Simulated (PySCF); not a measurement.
## Electronic structure of C$_{2}$H$_{8}$F$_{2}$OSi$_{2}$ (SMILES FC(F)OC([SiH3])[SiH3]) in real space

```yaml
atoms:
  - { symbol: F, position_ang: [-1.9672, -1.0520, -1.2655] }
  - { symbol: C, position_ang: [-2.0808, -0.5802, 0.0029] }
  - { symbol: F, position_ang: [-3.2881, -0.0378, 0.1238] }
  - { symbol: O, position_ang: [-1.1685, 0.3874, 0.2346] }
  - { symbol: C, position_ang: [0.1891, -0.0407, 0.3845] }
  - { symbol: Si, position_ang: [1.1334, 1.4832, 1.0289] }
  - { symbol: Si, position_ang: [1.0012, -0.7538, -1.1994] }
  - { symbol: H, position_ang: [-1.9829, -1.4458, 0.6881] }
  - { symbol: H, position_ang: [0.2563, -0.8081, 1.1849] }
  - { symbol: H, position_ang: [0.4482, 2.0118, 2.2439] }
  - { symbol: H, position_ang: [2.5232, 1.0605, 1.3750] }
  - { symbol: H, position_ang: [1.1782, 2.5348, -0.0280] }
  - { symbol: H, position_ang: [0.5588, -2.1482, -1.4879] }
  - { symbol: H, position_ang: [2.4745, -0.7695, -0.9393] }
  - { symbol: H, position_ang: [0.7098, 0.1400, -2.3551] }
```

Geometry: PBE0-D3(BJ)/def2-SVP.

Level of theory: PBE0/pcSseg-1, SCF density, gas phase, non-relativistic in PySCF 2.14.0.

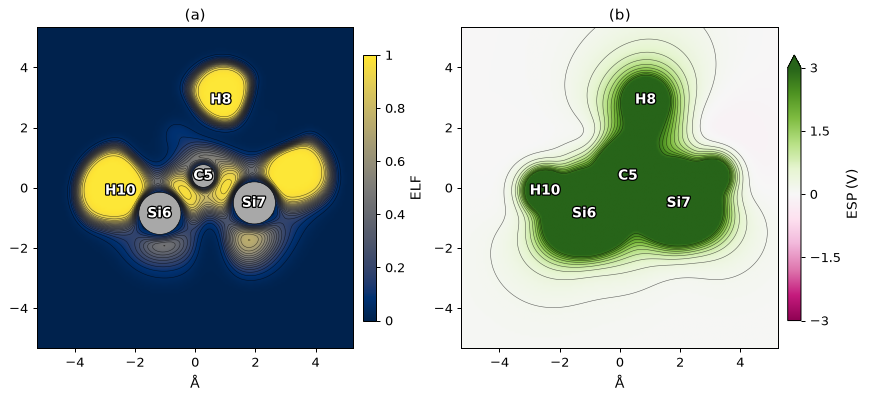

Figure 1. (a) ELF; (b) electrostatic potential on the plane of atoms C5, Si6 and H10. Grey discs cover the atomic cores in the ELF map.

> Read the bonding off the picture.

The section cuts through C, Si and H sites.
C–Si (1.90 Å): the ELF peaks at about 0.95 between the atoms: a covalent bond.
Si–H (1.49 Å): the ELF climbs to about 1 towards the hydrogen, as it does in any bond to H.
The potential has no marked negative region in this plane.

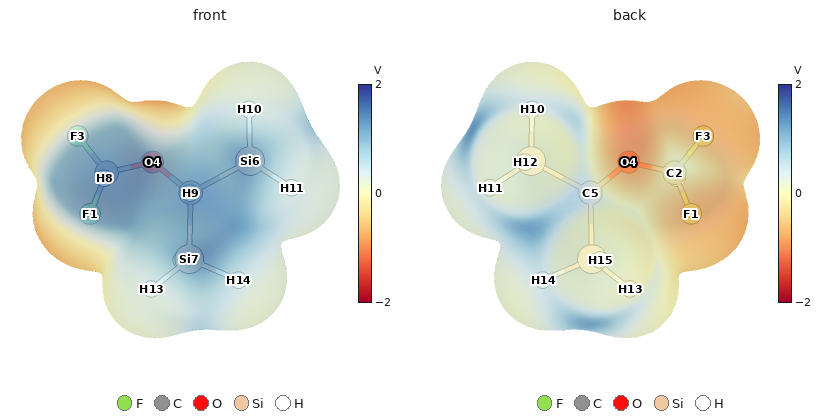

Figure 2. The molecular electrostatic potential painted on the density surface at 0.002 e/bohr³, seen from the front and from behind; red is negative and blue positive.

> Describe the electrostatic potential map.

The most negative region (about −1.0 V) lies over O4, the most positive (about +1.5 V) over Si7 and H8. O4 is a likely acceptor of a hydrogen bond.

Cost: the PBE0/pcSseg-1 NMR shielding run behind this (15 atoms in its input) took 23 s of wall time on one thread of Intel Xeon 6975P-C, with a peak memory of 0.83 GiB. The host was shared with other jobs.
